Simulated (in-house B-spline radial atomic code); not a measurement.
**Sg⁴⁺: many-body perturbation calculation**

System: Sg⁴⁺, core [Rn] 5f14.
Method: configuration interaction of two valence electrons with many-body perturbation theory for the core (screened one- and two-electron correlation potentials), Breit and QED, no-pair Dirac, B-spline basis (in-house B-spline radial atomic code).

Input file:
```
basis_form = 3
Z = 106
core_configuration = [Rn] 5f14
rms_radius = 5.966643181944908
mass_number = 269
speed_of_light = 137.035999084
box_radius = 15.0
lmax = 6
intervals = 62
virtual_cutoff = 22472.0
```

Hardware: 1 CPU thread, shared host.

The run was one of a batch that the task file lists, launched with:
```bash
python <driver script> task.json out
```

The program writes its results to a structured record and prints no log; tables and figures of this report are taken from that record.

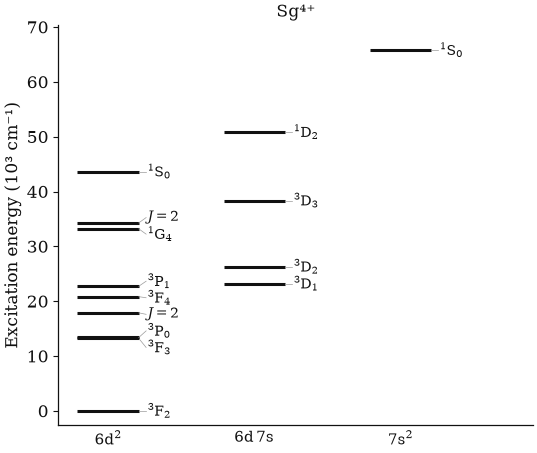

*Levels of Sg⁴⁺, two electrons outside the core [Rn] 5f¹⁴. CI+MBPT: configuration interaction in the frozen-core Dirac–Hartree–Fock potential with screened core-valence correlation, Breit and QED terms; computed with a B-spline radial code.*

The lowest level is 6d² ³F₂. The first excited level, 6d² ³F₃, lies at 13,200 cm⁻¹. The ground term spreads over 20,800 cm⁻¹ in the order J = 2, 3, 4, a normal multiplet. All levels drawn have even parity, so no electric dipole line joins them. The ionisation energy is 47.67 eV, against 45.66 eV from CI without core-valence correlation and a semi-empirical value of 47.20 eV.

```
                            Level  E (cm⁻¹)
                          6d² ³F₂         0
                          6d² ³F₃    13,200
                          6d² ³P₀    13,390
 6d² J = 2 (even, mixed, level 4)    17,880
                          6d² ³F₄    20,820
                          6d² ³P₁    22,730
                        6d 7s ³D₁    23,200
                        6d 7s ³D₂    26,280
                          6d² ¹G₄    33,190
6d² J = 2 (even, mixed, level 10)    34,290
                        6d 7s ³D₃    38,340
                          6d² ¹S₀    43,630
                        6d 7s ¹D₂    50,830
                          7s² ¹S₀    65,770
```

Summary:

- outcome: converged
- wall time: 3.5 min

Remarks:

Caveats: levels with the lowest nd electron over a p6 core lie up to 1200 cm⁻¹ too low for each such electron near neutrality.
